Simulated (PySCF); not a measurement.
# NMR shielding calculation of C5H11FOSi2

- system: C5H11FOSi2
- method: GIAO CAM-B3LYP/def2-SVP NMR shielding, non-relativistic, gas phase (PySCF 2.14.0)

The geometry comes from this level: GFN2-xTB. Figures and captions count atoms from 1; the log counts them from 0 in places.

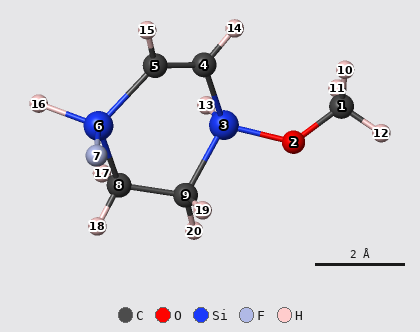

Fig. 1: The input geometry (ball-and-stick view, seen at a tilt; atoms are numbered from 1 in the order of the input). Bond lengths as drawn: C–C 1.33 to 1.53 Å, C–H 1.09 Å, C–O 1.39 Å, C–Si 1.88 to 1.89 Å, F–Si 1.62 Å, H–Si 1.46 to 1.48 Å and O–Si 1.63 Å.

The input:
```
{"job": {"xc": "CAM-B3LYP", "basis": "def2-SVP", "kind": "nmr", "pop": false}, "charge": 0, "multiplicity": 1}
C     -3.365192     0.363916    -0.295973
O     -2.128765    -0.122784    -0.719057
Si    -0.799417    -0.391417     0.177695
C     -0.104497     1.181654     0.957938
C      1.199321     1.448918     1.024340
Si     2.540225     0.309589     0.369110
F      3.312580     1.123774    -0.805621
C      1.816974    -1.270072    -0.387580
C      0.460409    -1.057917    -1.062065
H     -3.274950     1.388882     0.070387
H     -3.773695    -0.257310     0.504162
H     -4.045096     0.346600    -1.148073
H     -1.086317    -1.346457     1.265692
H     -0.805667     1.914982     1.347506
H      1.527176     2.388058     1.459131
H      3.595645     0.054104     1.345390
H      1.704640    -2.024374     0.392500
H      2.525893    -1.681012    -1.111098
H      0.576273    -0.359348    -1.891738
H      0.119312    -1.999108    -1.495683
```

The first line tells a small driver script what to run in PySCF; the rest is the geometry in Å.

Launch command:
```bash
OMP_NUM_THREADS=1 python <driver script> task.json out
```

Output:
```
coarse grid: 17672 points
cycle   1  E = -950.3773568225  dE =  1.145e+00  |g| = 8.748e-01  |ddm| = 4.498e+00
cycle   2  E = -950.3086942338  dE =  6.866e-02  |g| = 1.119e+00  |ddm| = 1.936e+00
cycle   3  E = -950.5260773750  dE = -2.174e-01  |g| = 7.808e-02  |ddm| = 1.137e+00
cycle   4  E = -950.5271853681  dE = -1.108e-03  |g| = 3.897e-02  |ddm| = 1.140e-01
cycle   5  E = -950.5275760336  dE = -3.907e-04  |g| = 5.577e-03  |ddm| = 4.277e-02
cycle   6  E = -950.5275823826  dE = -6.349e-06  |g| = 2.201e-03  |ddm| = 7.842e-03
final grid: 161800 points
cycle   7  E = -950.6715270106  dE = -3.047e-05  |g| = 4.226e-03  |ddm| = 1.868e-02
cycle   8  E = -950.6715265439  dE =  4.667e-07  |g| = 4.695e-03  |ddm| = 7.575e-03
cycle   9  E = -950.6715311068  dE = -4.563e-06  |g| = 4.847e-04  |ddm| = 3.968e-03
cycle  10  E = -950.6715311519  dE = -4.508e-08  |g| = 1.589e-04  |ddm| = 6.223e-04
cycle  11  E = -950.6715311574  dE = -5.550e-09  |g| = 3.233e-05  |ddm| = 1.902e-04
cycle  12  E = -950.6715311577  dE = -2.765e-10  |g| = 8.546e-06  |ddm| = 4.345e-05
```

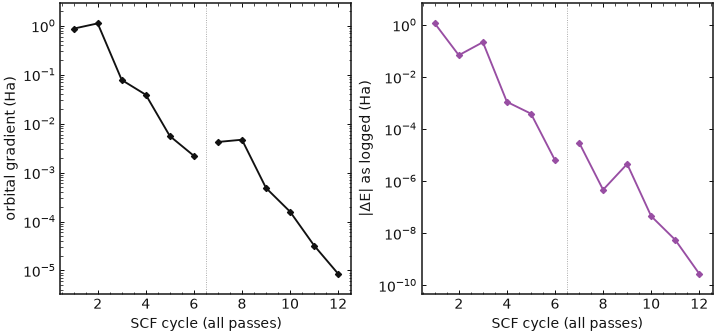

Fig. 2: Convergence of the self-consistent field: orbital gradient and size of the energy change against the SCF cycle. The dotted line marks the change from a coarse to the final integration grid. The first 6 cycles use a coarse grid, the final grid takes over at cycle 7, and the field converges after 12 cycles in all.

```
converged SCF energy = -950.6715311577

GIAO shielding tensors (ppm)
atom      isotropic    diamagn.    paramagn.     s11        s22        s33       span
  0 C      146.188     239.664     -93.476    120.933    124.182    193.449     72.516
  1 O      335.328     395.522     -60.194    294.833    348.463    362.688     67.855
  2 Si     435.118     886.625    -451.507    398.516    418.191    488.647     90.131
  3 C       43.451     259.766    -216.315    -74.383     14.248    190.489    264.871
  4 C       50.939     255.222    -204.283    -59.375     26.360    185.832    245.207
  5 Si     412.670     880.774    -468.105    376.992    416.854    444.163     67.171
  6 F      378.228     465.016     -86.789    354.447    378.510    401.725     47.278
  7 C      187.244     249.111     -61.867    178.204    189.777    193.752     15.548
  8 C      188.370     250.282     -61.912    184.604    186.388    194.118      9.513
  9 H       28.140      29.767      -1.628     23.433     26.545     34.440     11.007
 10 H       28.273      28.125       0.148     24.335     25.948     34.538     10.203
 11 H       27.999      27.234       0.764     23.558     25.890     34.548     10.991
 12 H       26.958      33.239      -6.281     23.786     25.980     31.107      7.322
 13 H       24.360      32.286      -7.927     21.340     24.016     27.723      6.383
 14 H       24.838      29.498      -4.659     23.357     24.251     26.907      3.550
 15 H       26.904      29.035      -2.132     23.281     25.003     32.428      9.147
 16 H       31.334      31.785      -0.451     26.668     30.209     37.126     10.457
 17 H       30.583      28.366       2.217     25.776     28.488     37.486     11.710
 18 H       30.802      34.255      -3.452     26.661     30.144     35.602      8.941
 19 H       30.778      31.652      -0.874     25.324     29.689     37.320     11.996
```

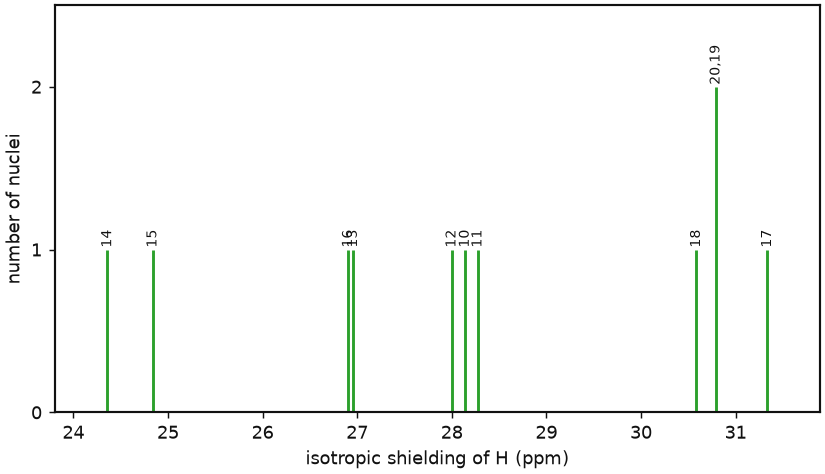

Fig. 3: Isotropic shieldings of the hydrogen nuclei in this fixed geometry, labelled by atom number; shielding grows to the right, so chemical shift grows to the left. The least shielded is H14 (24.4 ppm), the most shielded H17 (31.3 ppm).

Results in brief:

```json
{"quantity": "outcome", "value": "converged"}
{"quantity": "total energy", "value": "−950.671531 hartree"}
{"quantity": "HOMO", "value": "−8.92 eV"}
{"quantity": "LUMO", "value": "0.34 eV"}
{"quantity": "dipole moment", "value": "2.47 D"}
{"quantity": "isotropic shielding, C", "value": "43.5 to 188.4 ppm"}
{"quantity": "isotropic shielding, O", "value": "335.3 ppm"}
{"quantity": "isotropic shielding, Si", "value": "412.7 to 435.1 ppm"}
{"quantity": "isotropic shielding, F", "value": "378.2 ppm"}
{"quantity": "isotropic shielding, H", "value": "24.4 to 31.3 ppm"}
{"quantity": "hardware", "value": "1 CPU thread, shared host"}
{"quantity": "wall time", "value": "44 s"}
{"quantity": "peak memory", "value": "1.1 GiB"}
```

Hardware used: one thread of Arm Neoverse V1. The machine was shared with other jobs.
